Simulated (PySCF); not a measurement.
**C₅H₁₂AlFN₂: density, localisation and related maps**

Input file:

```
{"job": {"kind": "nmr", "xc": "PBE0", "basis": "pcSseg-1"}, "charge": 0, "multiplicity": 1}
N      0.405207     2.452924     0.973268
C      0.177523     1.249089     1.299889
C     -0.305830     0.172758     0.442425
Al     0.808409    -0.170788    -1.309507
N      2.586471    -0.459511    -0.315727
C     -1.052956    -1.028595     1.058784
C     -2.146306    -0.846949    -0.004305
C     -1.499396     0.449490    -0.452326
F     -1.071197     0.394223    -1.835221
H      0.172607     2.655179    -0.002406
H      0.435084     0.978864     2.325757
H      0.621475    -1.620135    -1.850324
H      1.385153     1.046484    -2.098855
H      2.840724     0.414515     0.141719
H      2.626654    -1.206836     0.373120
H      3.277271    -0.648893    -1.035014
H     -0.532905    -1.986867     1.018205
H     -1.403360    -0.853941     2.076742
H     -3.168069    -0.756549     0.359903
H     -2.102136    -1.597851    -0.792408
H     -2.063342     1.380333    -0.374191
```

Run with:

```sh
OMP_NUM_THREADS=1 python probes_run.py task.json out
```

Geometry: GFN2-xTB.

Theory: PySCF 2.14.0, PBE0/pcSseg-1, SCF density, gas phase, non-relativistic.

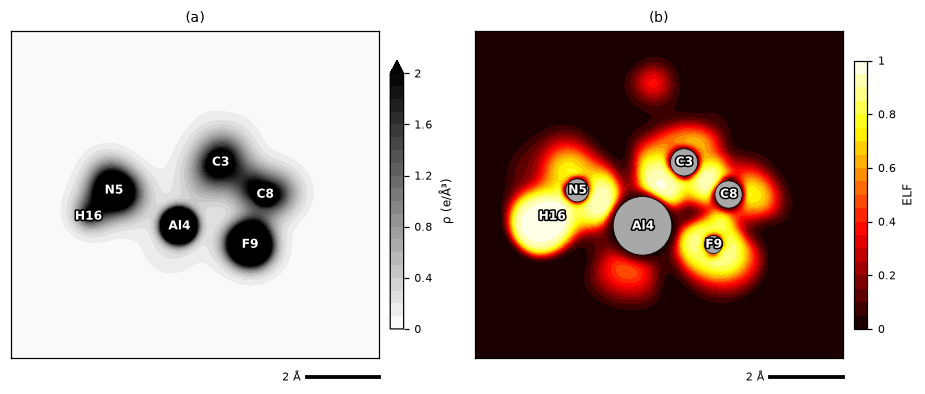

Figure 1. (a) total electron density; (b) electron localisation function on the plane of atoms C3, C8 and F9. Grey discs cover the atomic cores in the ELF map.

What does the map show?

Answer. The section cuts through C, Al, N, F and H sites.
C–F (1.45 Å): ρ at the midpoint is about 1.7 e/Å³, with its minimum of 1.3 e/Å³ about 0.5 Å from C; the ELF peaks at about 0.80 between the atoms (a polar covalent bond).
Al–F (2.03 Å): ρ at the midpoint is about 0.31 e/Å³; the ELF is about 0.25 at the midpoint.
Al–N (2.06 Å): the density is about 0.46 e/Å³ at the midpoint; the ELF peaks at about 0.95 in the valence shell of N, 0.7 Å from its nucleus, and is about 0.70 at the midpoint.
C–Al (2.10 Å): ρ is about 0.54 e/Å³ halfway; the ELF peaks at about 0.95 between the atoms; a shared but strongly polarised pair.
N–H (1.02 Å): the density is about 2.9 e/Å³ at the midpoint; the ELF climbs to about 1 towards the hydrogen, as it does in any bond to H (an ordinary covalent bond to hydrogen).
The ELF also peaks beside F9, away from the bonds: lone-pair regions.

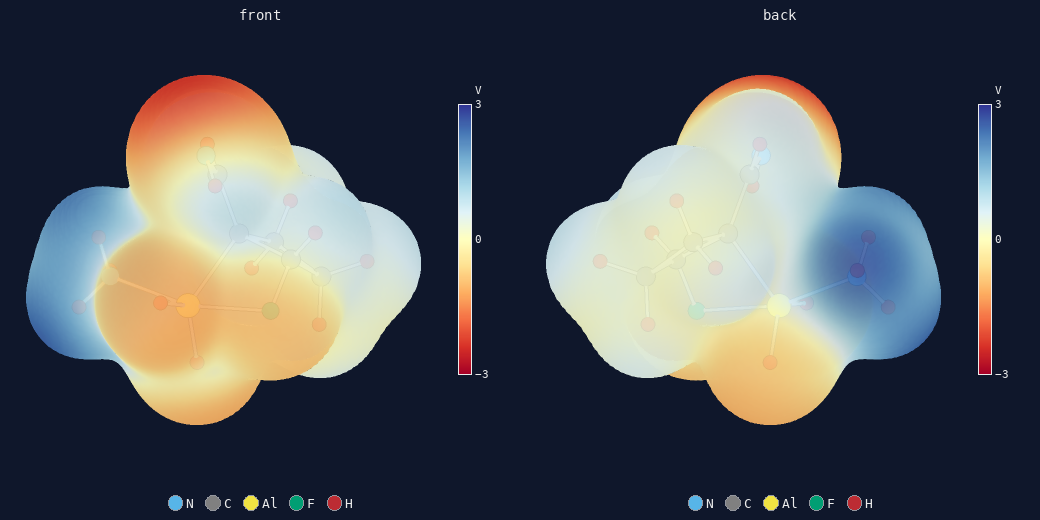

Figure 2. The electrostatic potential painted on the density surface at 0.002 e/bohr³, seen from the front and from behind; red is negative and blue positive.

Which sites attract a positive test charge, and which a negative one?

Answer. A positive charge is drawn to the negative regions and a negative charge to the positive ones. The most negative region (about −2.3 V) lies over N1, the most positive (about +2.5 V) over H15 and H16. N1 is a likely acceptor of a hydrogen bond.

What dipole moment does the calculation give?

Answer. Its dipole moment is 4.01 D.

Cost: the PBE0/pcSseg-1 NMR shielding run behind this (21 atoms in its input) needed 2.7 min on one thread of Intel Xeon at 2.5 GHz, with a peak memory of 0.98 GiB. The host was shared with other jobs, which can slow a run.
